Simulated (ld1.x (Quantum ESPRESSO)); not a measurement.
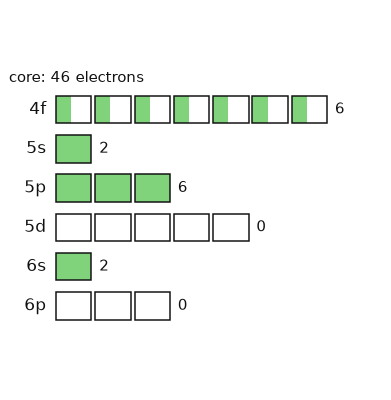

*The valence shells of the reference configuration: a box for each of the 2l + 1 orbitals, shaded by the share of the shell that is filled, with the electron count at the right.*

Sm: pseudopotential generation

System: samarium (Sm, Z = 62), core [Kr] 4d10, reference valence 4f6 5s2 5p6 5d0 6s2 6p0, valence charge 16.
Method: RRKJ potential, PW91, fully relativistic, made with ld1.x (Quantum ESPRESSO) 7.5.

## The input
```
 &input
   title='Sm', zed=62., rel=2, dft='PW91', iswitch=3,
   config='[Xe] 4f6 5d0 6s2 6p0', rel_dist='average',
   nld=7, rlderiv=4.20, eminld=-5.0, emaxld=5.0, deld=0.02
 /
 &inputp
   pseudotype=2, tm=.false., rho0=0.005, lloc=2,
   nlcc=.true., new_core_ps=.true., rcore=0.50,
   file_pseudopw='Sm.UPF', file_wfcaegen='ae.wfc', file_wfcncgen='nc.wfc', file_beta='beta', file_chi='chi'
 /
4
5S  1  0   2.00   0.00  2.10  2.10  0.0
5P  2  1   6.00   0.00  2.30  2.30  0.0
4F  4  3   6.00   0.00  0.85  0.85  0.0
5D  3  2   0.00   0.00  3.85  3.85  0.0
 &test
   configts(1)='4f6 5s2 5p6 5d0 6s2 6p0'
 /
```

Command:
```bash
ld1.x < Sm.in > Sm.out
```

## Log
```
     Program LD1 v.7.5
 classical turning point too close to mesh           4           3           3
 classical turning point too close to mesh           4           3          -4
 classical turning point too close to mesh           5           2          -3
 classical turning point too close to mesh           4           3           3
 classical turning point too close to mesh           4           3          -4
     --------------------------- All-electron run ----------------------------

     Sm
     dirac relativistic calculation

     atomic number is 62.00
     dft =PW91   lsd =0 sic =0 latt =0  beta=0.20 tr2=1.0E-14
     Exchange-correlation= PW91
                           (   1   4   2   2   0   0   0)
     mesh =1259 r(mesh) =  99.27220 a.u. xmin = -7.00 dx = 0.01250
     1 Ry =  13.60569312 eV, c = 137.03599908

     n l j   nl                  e(Ry)          e(Ha)          e(eV)
     Spin orbit split results
     1 0 0.5 1S 1( 2.00)     -3427.8706     -1713.9353    -46638.5549
     2 0 0.5 2S 1( 2.00)      -559.8827      -279.9414     -7617.5929
     2 1 0.5 2P 1( 2.00)      -530.6882      -265.3441     -7220.3801
     2 1 1.5 2P 1( 4.00)      -486.3631      -243.1815     -6617.3065
     3 0 0.5 3S 1( 2.00)      -122.6639       -61.3319     -1668.9273
     3 1 0.5 3P 1( 2.00)      -110.1039       -55.0519     -1498.0392
     3 1 1.5 3P 1( 4.00)      -101.1292       -50.5646     -1375.9323
     4 0 0.5 4S 1( 2.00)       -24.3714       -12.1857      -331.5900
     4 1 0.5 4P 1( 2.00)       -19.5568        -9.7784      -266.0837
     4 1 1.5 4P 1( 4.00)       -17.5852        -8.7926      -239.2594
     3 2 1.5 3D 1( 4.00)       -79.3491       -39.6745     -1079.5990
     3 2 2.5 3D 1( 6.00)       -77.3999       -38.7000     -1053.0799
     5 0 0.5 5S 1( 2.00)        -3.1791        -1.5895       -43.2532
     5 1 0.5 5P 1( 2.00)        -1.8923        -0.9462       -25.7466
     5 1 1.5 5P 1( 4.00)        -1.6327        -0.8164       -22.2143
     4 2 1.5 4D 1( 4.00)        -9.6646        -4.8323      -131.4941
     4 2 2.5 4D 1( 6.00)        -9.3125        -4.6562      -126.7030
     4 3 2.5 4F 1( 2.57)        -0.2079        -0.1039        -2.8280
     4 3 3.5 4F 1( 3.43)        -0.1681        -0.0841        -2.2874
     5 2 1.5 5D 1( 0.00)        -0.1347        -0.0673        -1.8322
     5 2 2.5 5D 1( 0.00)        -0.1216        -0.0608        -1.6538
     6 0 0.5 6S 1( 2.00)        -0.2659        -0.1330        -3.6182
     6 1 0.5 6P 1( 0.00)        -0.1006        -0.0503        -1.3689
     6 1 1.5 6P 1( 0.00)        -0.0872        -0.0436        -1.1863
     Averaged results
     1 0     1S 1( 2.00)     -3427.8706     -1713.9353    -46638.5549
     2 0     2S 1( 2.00)      -559.8827      -279.9414     -7617.5929
     2 1     2P 1( 6.00)      -501.1381      -250.5690     -6818.3311
     3 0     3S 1( 2.00)      -122.6639       -61.3319     -1668.9273
     3 1     3P 1( 6.00)      -104.1207       -52.0604     -1416.6346
     4 0     4S 1( 2.00)       -24.3714       -12.1857      -331.5900
     4 1     4P 1( 6.00)       -18.2424        -9.1212      -248.2009
     3 2     3D 1(10.00)       -78.1796       -39.0898     -1063.6876
     5 0     5S 1( 2.00)        -3.1791        -1.5895       -43.2532
     5 1     5P 1( 6.00)        -1.7193        -0.8596       -23.3918
     4 2     4D 1(10.00)        -9.4534        -4.7267      -128.6194
     4 3     4F 1( 6.00)        -0.1851        -0.0926        -2.5191
     5 2     5D 1( 0.00)        -0.1268        -0.0634        -1.7252
     6 0     6S 1( 2.00)        -0.2659        -0.1330        -3.6182
     6 1     6P 1( 0.00)        -0.0917        -0.0458        -1.2472

     final scf error:  2.1E-15 reached in  39 iterations

     Etot =  -20871.523012 Ry,  -10435.761506 Ha, -283971.537107 eV

     Ekin =   22633.632969 Ry,   11316.816484 Ha,  307946.264433 eV
     Encl =  -51141.380488 Ry,  -25570.690244 Ha, -695813.928810 eV
     Eh   =    8111.508621 Ry,    4055.754311 Ha,  110362.697068 eV
     Exc  =    -475.284114 Ry,    -237.642057 Ha,   -6466.569798 eV

     normalization and overlap integrals

     s(1S/1S) =  1.000000  <r> =   0.0227  <r2> =    0.0007  r(max) =   0.0144
     s(2S/2S) =  1.000000  <r> =   0.0965  <r2> =    0.0110  r(max) =   0.0819
     s(2P/2P) =  1.000000  <r> =   0.0807  <r2> =    0.0080  r(max) =   0.0630
     s(2P/2P) =  1.000000  <r> =   0.0873  <r2> =    0.0093  r(max) =   0.0679
     s(3S/3S) =  1.000000  <r> =   0.2545  <r2> =    0.0742  r(max) =   0.2341
     s(3P/3P) =  1.000000  <r> =   0.2442  <r2> =    0.0693  r(max) =   0.2199
     s(3P/3P) =  1.000000  <r> =   0.2569  <r2> =    0.0765  r(max) =   0.2341
     s(4S/4S) =  1.000000  <r> =   0.5791  <r2> =    0.3786  r(max) =   0.5408
     s(4P/4P) =  1.000000  <r> =   0.5932  <r2> =    0.4006  r(max) =   0.5476
     s(4P/4P) =  1.000000  <r> =   0.6221  <r2> =    0.4404  r(max) =   0.5686
     s(3D/3D) =  1.000000  <r> =   0.2286  <r2> =    0.0616  r(max) =   0.1869
     s(3D/3D) =  1.000000  <r> =   0.2326  <r2> =    0.0636  r(max) =   0.1893
     s(5S/5S) =  1.000000  <r> =   1.4103  <r2> =    2.2396  r(max) =   1.2654
     s(5P/5P) =  1.000000  <r> =   1.5949  <r2> =    2.8944  r(max) =   1.3811
     s(5P/5P) =  1.000000  <r> =   1.6927  <r2> =    3.2646  r(max) =   1.4519
     s(4D/4D) =  1.000000  <r> =   0.6647  <r2> =    0.5131  r(max) =   0.5830
     s(4D/4D) =  1.000000  <r> =   0.6751  <r2> =    0.5291  r(max) =   0.5903
     s(4F/4F) =  1.000000  <r> =   1.0071  <r2> =    1.4283  r(max) =   0.6129
     s(4F/4F) =  1.000000  <r> =   1.0300  <r2> =    1.5143  r(max) =   0.6129
     s(5D/5D) =  1.000000  <r> =   3.2653  <r2> =   13.4596  r(max) =   2.1391
     s(5D/5D) =  1.000000  <r> =   3.3990  <r2> =   14.6238  r(max) =   2.1932
     s(6S/6S) =  1.000000  <r> =   4.3127  <r2> =   21.1717  r(max) =   3.6615
     s(6P/6P) =  1.000000  <r> =   5.8628  <r2> =   39.5939  r(max) =   4.7606
     s(6P/6P) =  1.000000  <r> =   6.2185  <r2> =   44.4564  r(max) =   5.0046

     ------------------------ End of All-electron run ------------------------

     --------------------- Generating NC pseudopotential ---------------------

      Generating local pot.: lloc=2, j= 1.50, matching radius rcloc =   3.8500

      Generating local pot.: lloc=2, j= 2.50, matching radius rcloc =   3.8500

      Computing core charge for nlcc:

       r > 0.50 : true rho core
      Core charge pseudized with two Bessel functions
      Integrated core pseudo-charge :  23.19

     Fully relativistic calculation: |psi|^2

     Wfc 5S LC norm =  0.99975983 SC norm =  0.00024017 missing  0.00000000

     Wfc 5P LC norm =  0.99981245 SC norm =  0.00018754 missing  0.00000001

     Wfc 5P LC norm =  0.99983269 SC norm =  0.00016729 missing  0.00000003

     Wfc 4F LC norm =  0.99956284 SC norm =  0.00043716 missing  0.00000000

     Wfc 4F LC norm =  0.99957291 SC norm =  0.00042702 missing  0.00000007

      Wfc   5S  rcut= 2.112  Estimated cut-off energy=       12.12 Ry
      Using 4 Bessel functions for this wfc, rho(0) = 0.005
      This function has    0 nodes for 0 < r <    2.112

      Wfc   5P  rcut= 2.277  Estimated cut-off energy=       35.24 Ry
      This function has    0 nodes for 0 < r <    2.277

      Wfc   5P  rcut= 2.277  Estimated cut-off energy=       35.03 Ry
      This function has    0 nodes for 0 < r <    2.277

      Wfc   4F  rcut= 0.859  Estimated cut-off energy=      398.05 Ry
      This function has    0 nodes for 0 < r <    0.859

      Wfc   4F  rcut= 0.859  Estimated cut-off energy=      397.94 Ry
      This function has    0 nodes for 0 < r <    0.859

       Warning: n=2, l=0 expected 1 nodes, found 2
       Setting wfc to zero for this iteration
       (This warning will only be printed once per wavefunction)

     ------------------- End of pseudopotential generation -------------------

 classical turning point too close to mesh           4           3           3
 classical turning point too close to mesh           4           3          -4
 classical turning point too close to mesh           5           2          -3
 classical turning point too close to mesh           4           3           3
 classical turning point too close to mesh           4           3          -4
     --------------------------- All-electron run ----------------------------

     Sm
     dirac relativistic calculation

     atomic number is 62.00
     dft =PW91   lsd =0 sic =0 latt =0  beta=0.20 tr2=1.0E-14
     Exchange-correlation= PW91
                           (   1   4   2   2   0   0   0)
     mesh =1259 r(mesh) =  99.27220 a.u. xmin = -7.00 dx = 0.01250
     1 Ry =  13.60569312 eV, c = 137.03599908

     n l j   nl                  e(Ry)          e(Ha)          e(eV)
     Spin orbit split results
     1 0 0.5 1S 1( 2.00)     -3427.8706     -1713.9353    -46638.5549
     2 0 0.5 2S 1( 2.00)      -559.8827      -279.9414     -7617.5929
     2 1 0.5 2P 1( 2.00)      -530.6882      -265.3441     -7220.3801
     2 1 1.5 2P 1( 4.00)      -486.3631      -243.1815     -6617.3065
     3 0 0.5 3S 1( 2.00)      -122.6639       -61.3319     -1668.9273
     3 1 0.5 3P 1( 2.00)      -110.1039       -55.0519     -1498.0392
     3 1 1.5 3P 1( 4.00)      -101.1292       -50.5646     -1375.9323
     4 0 0.5 4S 1( 2.00)       -24.3714       -12.1857      -331.5900
     4 1 0.5 4P 1( 2.00)       -19.5568        -9.7784      -266.0837
     4 1 1.5 4P 1( 4.00)       -17.5852        -8.7926      -239.2594
     3 2 1.5 3D 1( 4.00)       -79.3491       -39.6745     -1079.5990
     3 2 2.5 3D 1( 6.00)       -77.3999       -38.7000     -1053.0799
     5 0 0.5 5S 1( 2.00)        -3.1791        -1.5895       -43.2532
     5 1 0.5 5P 1( 2.00)        -1.8923        -0.9462       -25.7466
     5 1 1.5 5P 1( 4.00)        -1.6327        -0.8164       -22.2143
     4 2 1.5 4D 1( 4.00)        -9.6646        -4.8323      -131.4941
     4 2 2.5 4D 1( 6.00)        -9.3125        -4.6562      -126.7030
     4 3 2.5 4F 1( 2.57)        -0.2079        -0.1039        -2.8280
     4 3 3.5 4F 1( 3.43)        -0.1681        -0.0841        -2.2874
     5 2 1.5 5D 1( 0.00)        -0.1347        -0.0673        -1.8322
     5 2 2.5 5D 1( 0.00)        -0.1216        -0.0608        -1.6538
     6 0 0.5 6S 1( 2.00)        -0.2659        -0.1330        -3.6182
     6 1 0.5 6P 1( 0.00)        -0.1006        -0.0503        -1.3689
     6 1 1.5 6P 1( 0.00)        -0.0872        -0.0436        -1.1863
     Averaged results
     1 0     1S 1( 2.00)     -3427.8706     -1713.9353    -46638.5549
     2 0     2S 1( 2.00)      -559.8827      -279.9414     -7617.5929
     2 1     2P 1( 6.00)      -501.1381      -250.5690     -6818.3311
     3 0     3S 1( 2.00)      -122.6639       -61.3319     -1668.9273
     3 1     3P 1( 6.00)      -104.1207       -52.0604     -1416.6346
     4 0     4S 1( 2.00)       -24.3714       -12.1857      -331.5900
     4 1     4P 1( 6.00)       -18.2424        -9.1212      -248.2009
     3 2     3D 1(10.00)       -78.1796       -39.0898     -1063.6876
     5 0     5S 1( 2.00)        -3.1791        -1.5895       -43.2532
     5 1     5P 1( 6.00)        -1.7193        -0.8596       -23.3918
     4 2     4D 1(10.00)        -9.4534        -4.7267      -128.6194
     4 3     4F 1( 6.00)        -0.1851        -0.0926        -2.5191
     5 2     5D 1( 0.00)        -0.1268        -0.0634        -1.7252
     6 0     6S 1( 2.00)        -0.2659        -0.1330        -3.6182
     6 1     6P 1( 0.00)        -0.0917        -0.0458        -1.2472

     final scf error:  2.1E-15 reached in  39 iterations

     Etot =  -20871.523012 Ry,  -10435.761506 Ha, -283971.537107 eV

     Ekin =   22633.632969 Ry,   11316.816484 Ha,  307946.264433 eV
     Encl =  -51141.380488 Ry,  -25570.690244 Ha, -695813.928810 eV
     Eh   =    8111.508621 Ry,    4055.754311 Ha,  110362.697068 eV
     Exc  =    -475.284114 Ry,    -237.642057 Ha,   -6466.569798 eV

     normalization and overlap integrals

     s(1S/1S) =  1.000000  <r> =   0.0227  <r2> =    0.0007  r(max) =   0.0144
     s(2S/2S) =  1.000000  <r> =   0.0965  <r2> =    0.0110  r(max) =   0.0819
     s(2P/2P) =  1.000000  <r> =   0.0807  <r2> =    0.0080  r(max) =   0.0630
     s(2P/2P) =  1.000000  <r> =   0.0873  <r2> =    0.0093  r(max) =   0.0679
     s(3S/3S) =  1.000000  <r> =   0.2545  <r2> =    0.0742  r(max) =   0.2341
     s(3P/3P) =  1.000000  <r> =   0.2442  <r2> =    0.0693  r(max) =   0.2199
     s(3P/3P) =  1.000000  <r> =   0.2569  <r2> =    0.0765  r(max) =   0.2341
     s(4S/4S) =  1.000000  <r> =   0.5791  <r2> =    0.3786  r(max) =   0.5408
     s(4P/4P) =  1.000000  <r> =   0.5932  <r2> =    0.4006  r(max) =   0.5476
     s(4P/4P) =  1.000000  <r> =   0.6221  <r2> =    0.4404  r(max) =   0.5686
     s(3D/3D) =  1.000000  <r> =   0.2286  <r2> =    0.0616  r(max) =   0.1869
     s(3D/3D) =  1.000000  <r> =   0.2326  <r2> =    0.0636  r(max) =   0.1893
     s(5S/5S) =  1.000000  <r> =   1.4103  <r2> =    2.2396  r(max) =   1.2654
     s(5P/5P) =  1.000000  <r> =   1.5949  <r2> =    2.8944  r(max) =   1.3811
     s(5P/5P) =  1.000000  <r> =   1.6927  <r2> =    3.2646  r(max) =   1.4519
     s(4D/4D) =  1.000000  <r> =   0.6647  <r2> =    0.5131  r(max) =   0.5830
     s(4D/4D) =  1.000000  <r> =   0.6751  <r2> =    0.5291  r(max) =   0.5903
     s(4F/4F) =  1.000000  <r> =   1.0071  <r2> =    1.4283  r(max) =   0.6129
     s(4F/4F) =  1.000000  <r> =   1.0300  <r2> =    1.5143  r(max) =   0.6129
     s(5D/5D) =  1.000000  <r> =   3.2653  <r2> =   13.4596  r(max) =   2.1391
     s(5D/5D) =  1.000000  <r> =   3.3990  <r2> =   14.6238  r(max) =   2.1932
     s(6S/6S) =  1.000000  <r> =   4.3127  <r2> =   21.1717  r(max) =   3.6615
     s(6P/6P) =  1.000000  <r> =   5.8628  <r2> =   39.5939  r(max) =   4.7606
     s(6P/6P) =  1.000000  <r> =   6.2185  <r2> =   44.4564  r(max) =   5.0046

     ------------------------ End of All-electron run ------------------------

     Computing logarithmic derivative in   4.17509

       Warning: n=1, l=0 expected 0 nodes, found 1
       Setting wfc to zero for this iteration
       (This warning will only be printed once per wavefunction)

       Warning: n=2, l=1 expected 0 nodes, found 1
       Setting wfc to zero for this iteration
       (This warning will only be printed once per wavefunction)

       Warning: n=4, l=3 expected 0 nodes, found 1
       Setting wfc to zero for this iteration
       (This warning will only be printed once per wavefunction)

 %%%%%%%%%%%%%%%%%%%%%%%%%%%%%%%%%%%%%%%%%%%%%%%%%%%%%%%%%%%%%%%%%%%%%%%%%%%%%%
     Error in routine run_pseudo (1):
     Errors in PS-KS equation
 %%%%%%%%%%%%%%%%%%%%%%%%%%%%%%%%%%%%%%%%%%%%%%%%%%%%%%%%%%%%%%%%%%%%%%%%%%%%%%

     stopping ...
```

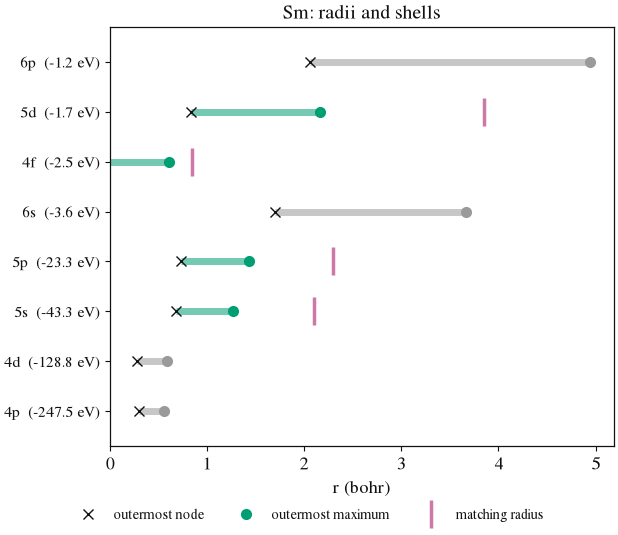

*Outer shells of the all-electron reference atom: each bar runs from the outermost node (or the nucleus) to the outermost maximum of u(r); the tick is the radius chosen for the pseudo-wave. Shells without a tick have no pseudo-wave of their own. Levels, nodes and maxima are from ld1.x, scalar-relativistic.*

- Radii against the shells: 5s: 2.10 bohr, outside the maximum; 5p: 2.30 bohr, outside the maximum; 4f: 0.85 bohr, outside the maximum; 5d: 3.85 bohr, outside the maximum.

## Outcome

- outcome: ended with an error
- hardware: 1 CPU thread, shared host
- wall time: 0.85 s

## What went wrong

The generator stopped with the message “run_pseudo: Errors in PS-KS equation”. In words: the pseudo-atom solver did not find the valence states with the expected number of nodes, which is the usual sign of a ghost state.
